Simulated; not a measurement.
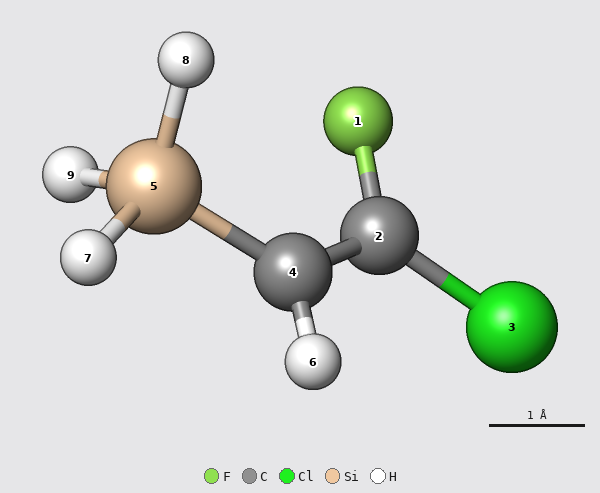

Fig. 1: The structure as given in the input (ball-and-stick view, seen at a tilt; atoms are numbered from 1 in the order of the input). Bond lengths as drawn: C–C 1.41 Å, C–Cl 1.74 Å, C–F 1.38 Å, C–H 1.08 Å, C–Si 1.77 Å and H–Si 1.42 to 1.51 Å.

## Geometry relaxation, with input and output: C₂H₄ClFSi

- system: C₂H₄ClFSi
- method: RKS PBE-D4/STO-3G

It belongs to a series of runs on one base structure; here: start relaxed. Figures and captions count atoms from 1; the log counts them from 0 in places.

Log
```
The last accepted step is kept in [file] (removed where the run ends without a failure and the disk answers)
Engine: dft, x86_64-unknown-linux-gnu
Functional definition: PBE
  parameter kappa = 0.804
  parameter beta = 0.06672455060314922
  exchange = pbe_x(kappa = kappa, mu = beta*pi^2/3)
  correlation = pbe_c(beta = beta)
these checks for a lower state are left out or cut short: stability, starts, cluster_reference, orbital_swaps, neighbouring_geometries, increment
515 factors; integrals over basis functions are off by at most 9.3e-6 eV
mean field evaluation 1: about -24944.1809 eV, gradient 3.1e1 eV
mean field evaluation 2: about -24932.5631 eV, gradient 6.4e1 eV
mean field evaluation 4: about -24947.4152 eV, gradient 2.0e0 eV
mean field evaluation 8: about -24947.3388 eV, gradient 2.1e-1 eV
mean field evaluation 16: about -24947.3390 eV, gradient 5.0e-6 eV
mean field -24947.33895486 eV, -916.7977966775 hartree, gradient 5.0e-6 eV, S^2 0.000000; 0 other end points of the search recorded, 0 dependent functions left out
the calculation of the forces begins
reference -24947.33897492 eV, -916.7977974147 hartree; 28, 28 occupied and 9, 9 virtual orbitals, 515 factors
relax step   1: F+E_penalty+E_count = -24947.54309327 eV  Δ(F+E_penalty+E_count) = +0.000e0 eV  max|allowed force component| = 4.934e0 eV/Å  Δτ_max = 0.0000 Å  (14 SCF iters, accepted)
these checks for a lower state are left out or cut short: stability, starts, cluster_reference, orbital_swaps, neighbouring_geometries, increment
515 factors; integrals over basis functions are off by at most 9.0e-6 eV
mean field -24947.69882086 eV, -916.8110215089 hartree, gradient 2.2e-6 eV, S^2 0.000000; 0 other end points of the search recorded, 0 dependent functions left out
[... from here on the field's lines of each further geometry are left out, up to the last ...]
relax step   2: F+E_penalty+E_count = -24947.90132751 eV  Δ(F+E_penalty+E_count) = -3.582e-1 eV  max|allowed force component| = 1.914e0 eV/Å  Δτ_max = 0.0694 Å  (19 SCF iters, accepted)
relax step   3: F+E_penalty+E_count = -24947.90925775 eV  Δ(F+E_penalty+E_count) = -7.930e-3 eV  max|allowed force component| = 1.199e0 eV/Å  Δτ_max = 0.1327 Å  (26 SCF iters, accepted)
relax step   4: F+E_penalty+E_count = -24947.94706362 eV  Δ(F+E_penalty+E_count) = -3.781e-2 eV  max|allowed force component| = 1.231e0 eV/Å  Δτ_max = 0.2000 Å  (24 SCF iters, accepted)
relax step   5: F+E_penalty+E_count = -24947.99459899 eV  Δ(F+E_penalty+E_count) = -4.754e-2 eV  max|allowed force component| = 1.273e-1 eV/Å  Δτ_max = 0.0754 Å  (19 SCF iters, accepted)
relax step   6: F+E_penalty+E_count = -24947.99626621 eV  Δ(F+E_penalty+E_count) = -1.667e-3 eV  max|allowed force component| = 4.679e-2 eV/Å  Δτ_max = 0.0185 Å  (19 SCF iters, accepted)
relax step   7: F+E_penalty+E_count = -24947.99736525 eV  Δ(F+E_penalty+E_count) = -1.099e-3 eV  max|allowed force component| = 5.602e-2 eV/Å  Δτ_max = 0.0349 Å  (19 SCF iters, accepted)
relax step   8: F+E_penalty+E_count = -24947.99907200 eV  Δ(F+E_penalty+E_count) = -1.707e-3 eV  max|allowed force component| = 1.234e-1 eV/Å  Δτ_max = 0.0904 Å  (18 SCF iters, accepted)
relax step   9: F+E_penalty+E_count = -24948.00032721 eV  Δ(F+E_penalty+E_count) = -1.255e-3 eV  max|allowed force component| = 1.536e-1 eV/Å  Δτ_max = 0.0578 Å  (19 SCF iters, accepted)
relax step  10: F+E_penalty+E_count = -24948.00169531 eV  Δ(F+E_penalty+E_count) = -1.368e-3 eV  max|allowed force component| = 1.653e-1 eV/Å  Δτ_max = 0.0770 Å  (17 SCF iters, accepted)
relax step  11: F+E_penalty+E_count = -24948.00280358 eV  Δ(F+E_penalty+E_count) = -1.108e-3 eV  max|allowed force component| = 1.890e-1 eV/Å  Δτ_max = 0.0629 Å  (18 SCF iters, accepted)
relax step  12: F+E_penalty+E_count = -24948.00789659 eV  Δ(F+E_penalty+E_count) = -5.093e-3 eV  max|allowed force component| = 3.526e-2 eV/Å  Δτ_max = 0.0708 Å  (19 SCF iters, accepted)
relax step  13: F+E_penalty+E_count = -24948.00925693 eV  Δ(F+E_penalty+E_count) = -1.360e-3 eV  max|allowed force component| = 3.433e-2 eV/Å  Δτ_max = 0.0617 Å  (19 SCF iters, accepted)
relax step  14: F+E_penalty+E_count = -24948.00604156 eV  Δ(F+E_penalty+E_count) = +3.215e-3 eV  max|allowed force component| = 3.451e-1 eV/Å  Δτ_max = 0.1644 Å  (18 SCF iters, rejected (line search))
relax step  15: F+E_penalty+E_count = -24948.00956054 eV  Δ(F+E_penalty+E_count) = -3.036e-4 eV  max|allowed force component| = 1.517e-2 eV/Å  Δτ_max = 0.0124 Å  (20 SCF iters, accepted)
relax step  16: F+E_penalty+E_count = -24948.01070883 eV  Δ(F+E_penalty+E_count) = -1.148e-3 eV  max|allowed force component| = 5.235e-2 eV/Å  Δτ_max = 0.0792 Å  (18 SCF iters, accepted)
relax step  17: F+E_penalty+E_count = -24948.01092427 eV  Δ(F+E_penalty+E_count) = -2.154e-4 eV  max|allowed force component| = 8.689e-2 eV/Å  Δτ_max = 0.0680 Å  (19 SCF iters, accepted)
relax step  18: F+E_penalty+E_count = -24948.01120924 eV  Δ(F+E_penalty+E_count) = -2.850e-4 eV  max|allowed force component| = 7.554e-2 eV/Å  Δτ_max = 0.0092 Å  (20 SCF iters, accepted)
relax step  19: F+E_penalty+E_count = -24948.01150902 eV  Δ(F+E_penalty+E_count) = -2.998e-4 eV  max|allowed force component| = 1.686e-2 eV/Å  Δτ_max = 0.0150 Å  (20 SCF iters, accepted)
the calculation of the forces begins
reference -24947.81141836 eV, -916.8151593910 hartree; 28, 28 occupied and 9, 9 virtual orbitals, 515 factors
relax step  20: F+E_penalty+E_count = -24948.01160637 eV  Δ(F+E_penalty+E_count) = -9.735e-5 eV  max|allowed force component| = 7.908e-3 eV/Å  Δτ_max = 0.0209 Å  (20 SCF iters, accepted)
these checks for a lower state are left out or cut short: stability, starts, cluster_reference, orbital_swaps, neighbouring_geometries, increment
515 factors; integrals over basis functions are off by at most 1.6e-5 eV
mean field -24947.81145985 eV, -916.8151609155 hartree, gradient 1.9e-6 eV, S^2 0.000000; 0 other end points of the search recorded, 0 dependent functions left out
the calculation of the forces begins
reference -24947.81148030 eV, -916.8151616670 hartree; 28, 28 occupied and 9, 9 virtual orbitals, 515 factors
relax step  21: F+E_penalty+E_count = -24948.01164271 eV  Δ(F+E_penalty+E_count) = -3.633e-5 eV  max|allowed force component| = 1.689e-2 eV/Å  Δτ_max = 0.0376 Å  (19 SCF iters, accepted)
```

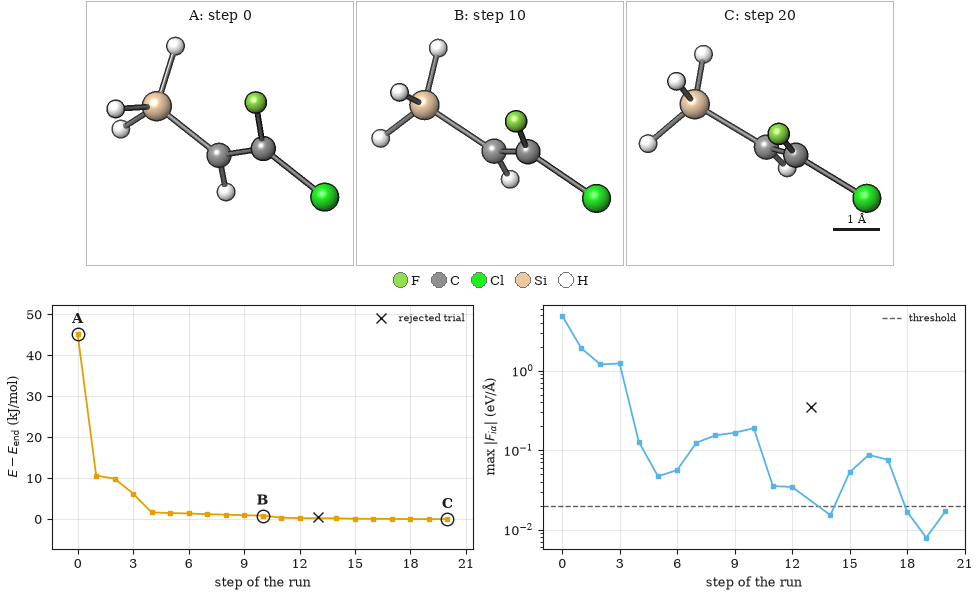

Fig. 2: Frames of the relaxation (ball-and-stick view, seen at a tilt) above the curves, on which the letters mark them (the first geometry is step 0 here and step 1 in the log).

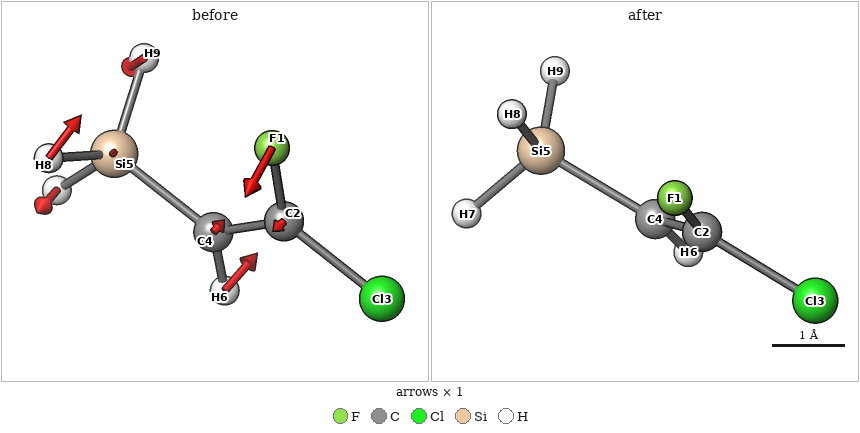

Fig. 3: Before (left) and after (right) the relaxation, at one scale (ball-and-stick view, seen at a tilt). The red arrows give the displacements, at true length. The energy falls by 45.2 kJ/mol in 20 geometry steps. The largest force component goes from 4.9 to 0.017 eV/Å. The line search rejected the trial step at point 13 (counted from 0) and went back. The atom that moves furthest after the best rigid fit is F1 (0.88 Å). By element the largest moves are F 0.88 Å, H 0.80 Å, C 0.26 Å, Si 0.08 Å, Cl 0.08 Å. Distances before and after: C2–Cl3 1.743 → 1.848 Å, C4–Si5 1.773 → 1.863 Å, C2–C4 1.409 → 1.356 Å, Si5–H7 1.506 → 1.457 Å. Among the angles that change: F1–C2–C4 117.8° → 126.6°, F1–C2–Cl3 120.2° → 111.7°, H7–Si5–H8 105.9° → 109.8°. (Atoms are counted from 1 in the order of the input.)

```
Total energy: -24948.01166316 eV, -916.8225182514 hartree
Atom 0 at    -1.287865    -1.397998     1.036266 Å, force     0.000658     0.016893    -0.003689 eV/Å
Atom 1 at    -1.299744    -0.092516     0.658898 Å, force     0.005811    -0.010822    -0.011691 eV/Å
Atom 2 at    -2.863481     0.749863     1.167271 Å, force     0.000519     0.000632     0.003459 eV/Å
Atom 3 at    -0.320384     0.564083    -0.010474 Å, force    -0.005738     0.005178     0.013231 eV/Å
Atom 4 at     1.277774    -0.224255    -0.552202 Å, force     0.011197    -0.001500    -0.001702 eV/Å
Atom 5 at    -0.508595     1.626906    -0.229272 Å, force    -0.002561    -0.010656    -0.001348 eV/Å
Atom 6 at     2.397749     0.474194     0.064421 Å, force    -0.008655    -0.006446    -0.006085 eV/Å
Atom 7 at     1.289695    -1.622352    -0.151875 Å, force    -0.000141     0.009168    -0.004530 eV/Å
Atom 8 at     1.403352    -0.124124    -2.000135 Å, force    -0.001089    -0.002447     0.012356 eV/Å
Dipole moment:     0.407102    -0.150565    -0.152577 e Å
Checks for a lower state left out: stability, starts, cluster_reference, orbital_swaps, neighbouring_geometries, increment
```

Trajectory as extended XYZ (Å, eV, eV/Å), 11 of the 21 frames kept, from step=1 to step=21
```
9
Properties=species:S:1:pos:R:3:forces:R:3 step=1 energy=-24947.54309
F    -1.5126   -1.4416    0.1891   -0.7759   0.8204   0.3692
C    -1.4314   -0.0858    0.4599    4.9341  -0.6847  -1.6015
Cl   -2.8061    0.7621    1.1162   -2.0046   0.6768   0.8231
C    -0.2009    0.5591    0.2228   -4.0376  -0.3584   1.1009
Si    1.2185   -0.2277   -0.4915    3.3198  -0.1483   0.5257
H    -0.1709    1.6178    0.4533   -0.0873   0.6689   0.2064
H     2.3126    0.8042   -0.5780   -0.8678  -0.7855  -0.0609
H     1.7372   -1.2967    0.3982   -0.3122   0.2789  -0.4919
H     0.9421   -0.7376   -1.7871   -0.1684  -0.4681  -0.8710
9
Properties=species:S:1:pos:R:3:forces:R:3 step=3 energy=-24947.90926
F    -1.5629   -1.4062    0.2164   -0.1236   0.6977  -0.3133
C    -1.4092   -0.0454    0.3579    0.0666  -1.1985   0.9433
Cl   -2.8695    0.6952    1.2212    0.0530   0.0900  -0.2996
C    -0.2300    0.6018    0.2062    0.0417   0.4970  -0.1929
Si    1.2998   -0.2223   -0.4816   -0.4293  -0.2802  -0.3528
H    -0.2239    1.6722    0.4841    0.0493  -0.1437  -0.1270
H     2.3452    0.7587   -0.6005    0.2764   0.2641   0.0028
H     1.7277   -1.3086    0.3811    0.0277  -0.0470   0.1293
H     1.0113   -0.7915   -1.8021    0.0381   0.1206   0.2102
9
Properties=species:S:1:pos:R:3:forces:R:3 step=5 energy=-24947.99460
F    -1.5590   -1.4469    0.4189    0.0765   0.1273  -0.0083
C    -1.3714   -0.1007    0.5034    0.0567  -0.0285  -0.0331
Cl   -2.8711    0.7501    1.1670    0.0238   0.0097  -0.0084
C    -0.2489    0.5816    0.1583   -0.0585  -0.0698   0.0594
Si    1.2989   -0.2240   -0.5089   -0.0512   0.0325   0.0194
H    -0.2775    1.6751    0.2972   -0.0298  -0.0687  -0.0150
H     2.3813    0.7436   -0.4230   -0.0008  -0.0225  -0.0204
H     1.6351   -1.4088    0.2692   -0.0361   0.0135  -0.0101
H     1.1011   -0.6161   -1.8990    0.0194   0.0065   0.0164
9
Properties=species:S:1:pos:R:3:forces:R:3 step=7 energy=-24947.99736
F    -1.5260   -1.4504    0.4601   -0.0011  -0.0146   0.0051
C    -1.3617   -0.1026    0.5142   -0.0057  -0.0216   0.0019
Cl   -2.8675    0.7488    1.1587   -0.0111  -0.0044   0.0070
C    -0.2503    0.5834    0.1533   -0.0048   0.0560  -0.0020
Si    1.2947   -0.2197   -0.5098    0.0134  -0.0349   0.0046
H    -0.2995    1.6773    0.2626    0.0052   0.0174  -0.0068
H     2.3940    0.7252   -0.3944   -0.0021  -0.0121   0.0046
H     1.5904   -1.4272    0.2480    0.0014   0.0076  -0.0070
H     1.1143   -0.5810   -1.9097    0.0048   0.0067  -0.0074
9
Properties=species:S:1:pos:R:3:forces:R:3 step=9 energy=-24948.00033
F    -1.4539   -1.4589    0.5888   -0.0393   0.0352   0.0087
C    -1.3433   -0.1046    0.5444    0.0595   0.0156   0.0059
Cl   -2.8680    0.7394    1.1559    0.0017  -0.0374   0.0014
C    -0.2617    0.5949    0.1188   -0.1204   0.0871   0.0252
Si    1.2871   -0.2178   -0.5176    0.1536  -0.0684  -0.0159
H    -0.3508    1.6937    0.1533    0.0367  -0.0804  -0.0255
H     2.4214    0.6722   -0.2901   -0.1008  -0.0806  -0.0091
H     1.4918   -1.4848    0.1788   -0.0049   0.1072  -0.0672
H     1.1658   -0.4804   -1.9493    0.0139   0.0216   0.0765
9
Properties=species:S:1:pos:R:3:forces:R:3 step=11 energy=-24948.00280
F    -1.4094   -1.4559    0.7211   -0.0113   0.1890  -0.0680
C    -1.3368   -0.1036    0.5673    0.1043  -0.0998   0.1161
Cl   -2.8663    0.7364    1.1703   -0.0123  -0.0055  -0.0233
C    -0.2797    0.5936    0.0785   -0.0936   0.0456  -0.0082
Si    1.2840   -0.2191   -0.5273    0.1420  -0.0506  -0.0610
H    -0.3894    1.6918    0.0403    0.0021  -0.1398  -0.0139
H     2.4263    0.6245   -0.1827   -0.1257  -0.0901  -0.0291
H     1.4234   -1.5322    0.0968   -0.0128   0.1285  -0.0685
H     1.2363   -0.3817   -1.9813    0.0073   0.0226   0.1559
9
Properties=species:S:1:pos:R:3:forces:R:3 step=13 energy=-24948.00926
F    -1.3771   -1.4412    0.8363    0.0083   0.0279   0.0146
C    -1.3218   -0.1018    0.6114   -0.0066  -0.0278  -0.0343
Cl   -2.8612    0.7489    1.1765    0.0045   0.0016   0.0021
C    -0.2971    0.5775    0.0400    0.0105  -0.0089   0.0188
Si    1.2833   -0.2215   -0.5390    0.0022   0.0118  -0.0099
H    -0.4317    1.6646   -0.0677   -0.0133   0.0111  -0.0027
H     2.4117    0.5779   -0.0843   -0.0030  -0.0102  -0.0019
H     1.3747   -1.5667    0.0048    0.0004  -0.0103  -0.0036
H     1.3076   -0.2840   -1.9951   -0.0030   0.0047   0.0169
9
Properties=species:S:1:pos:R:3:forces:R:3 step=15 energy=-24948.00956
F    -1.3693   -1.4395    0.8458    0.0025  -0.0014   0.0101
C    -1.3201   -0.1021    0.6115    0.0012   0.0068  -0.0152
Cl   -2.8615    0.7463    1.1747    0.0016   0.0009  -0.0011
C    -0.2972    0.5789    0.0386    0.0054   0.0026   0.0092
Si    1.2832   -0.2207   -0.5393   -0.0105   0.0038  -0.0044
H    -0.4362    1.6652   -0.0743   -0.0094  -0.0008  -0.0032
H     2.4143    0.5711   -0.0784   -0.0003  -0.0044   0.0006
H     1.3655   -1.5684   -0.0005    0.0082  -0.0118  -0.0057
H     1.3097   -0.2770   -1.9953    0.0012   0.0044   0.0098
9
Properties=species:S:1:pos:R:3:forces:R:3 step=17 energy=-24948.01092
F    -1.3160   -1.4163    0.9810    0.0104   0.0869  -0.0379
C    -1.3071   -0.0990    0.6424    0.0217   0.0129   0.0097
Cl   -2.8626    0.7510    1.1678    0.0144  -0.0202  -0.0053
C    -0.3125    0.5693    0.0056   -0.0421  -0.0066   0.0242
Si    1.2801   -0.2227   -0.5482    0.0421  -0.0051  -0.0230
H    -0.4854    1.6426   -0.1798   -0.0031  -0.0726   0.0085
H     2.4071    0.5082    0.0204   -0.0462  -0.0350  -0.0240
H     1.3117   -1.6083   -0.1026    0.0045   0.0434  -0.0185
H     1.3731   -0.1710   -2.0036   -0.0016  -0.0036   0.0662
9
Properties=species:S:1:pos:R:3:forces:R:3 step=19 energy=-24948.01151
F    -1.3110   -1.4120    0.9845   -0.0041  -0.0012   0.0040
C    -1.3059   -0.0964    0.6455    0.0024   0.0035  -0.0019
Cl   -2.8627    0.7499    1.1674   -0.0085  -0.0016   0.0045
C    -0.3134    0.5687    0.0051    0.0169  -0.0023  -0.0081
Si    1.2794   -0.2229   -0.5479   -0.0008   0.0015  -0.0003
H    -0.4884    1.6386   -0.1868   -0.0058   0.0028   0.0011
H     2.4049    0.5022    0.0246   -0.0013  -0.0010   0.0006
H     1.3103   -1.6086   -0.1092    0.0004  -0.0026  -0.0009
H     1.3753   -0.1657   -2.0002    0.0007   0.0007   0.0010
9
Properties=species:S:1:pos:R:3:forces:R:3 step=21 energy=-24948.01164
F    -1.2879   -1.3980    1.0363    0.0007   0.0169  -0.0037
C    -1.2997   -0.0925    0.6589    0.0058  -0.0108  -0.0117
Cl   -2.8635    0.7499    1.1673    0.0005   0.0006   0.0035
C    -0.3204    0.5641   -0.0105   -0.0057   0.0052   0.0132
Si    1.2778   -0.2243   -0.5522    0.0112  -0.0015  -0.0017
H    -0.5086    1.6269   -0.2293   -0.0026  -0.0107  -0.0013
H     2.3977    0.4742    0.0644   -0.0087  -0.0064  -0.0061
H     1.2897   -1.6224   -0.1519   -0.0001   0.0092  -0.0045
H     1.4034   -0.1241   -2.0001   -0.0011  -0.0024   0.0124
```

This output came from the following input.

Input file
```yaml
crystal:
  periodic: [false, false, false]
  atoms:
    - { symbol: F, position_ang: [-1.5126, -1.4416, 0.1891] }
    - { symbol: C, position_ang: [-1.4314, -0.0858, 0.4599] }
    - { symbol: Cl, position_ang: [-2.8061, 0.7621, 1.1162] }
    - { symbol: C, position_ang: [-0.2009, 0.5591, 0.2228] }
    - { symbol: Si, position_ang: [1.2185, -0.2277, -0.4915] }
    - { symbol: H, position_ang: [-0.1709, 1.6178, 0.4533] }
    - { symbol: H, position_ang: [2.3126, 0.8042, -0.578] }
    - { symbol: H, position_ang: [1.7372, -1.2967, 0.3982] }
    - { symbol: H, position_ang: [0.9421, -0.7376, -1.7871] }
basis:
  gaussian: { orbitals: STO-3G }
hamiltonian:
  xc: pbe
  dispersion: d4
relax:
  f_tol: 0.02
  max_steps: 40
scf:
  lower_state_search: "off"
```

Launch command:
```bash
dft run input.yaml --threads 1 --pin off --max-ram 2048MiB --backend cpu --events-out ev --progress --plain --runs-dir out
```

Key numbers

| quantity | value |
| --- | --- |
| outcome | converged |
| total energy | −24948.0117 eV |
| mean-field energy | −24947.8115 eV |
| largest force (length of the vector) at the end | 0.017 eV/Å |
| hardware | 1 thread of Intel Xeon (Granite Rapids), 10 GiB of memory available, shared host |
| wall time | 22 s |
| peak memory | 0.15 GiB |
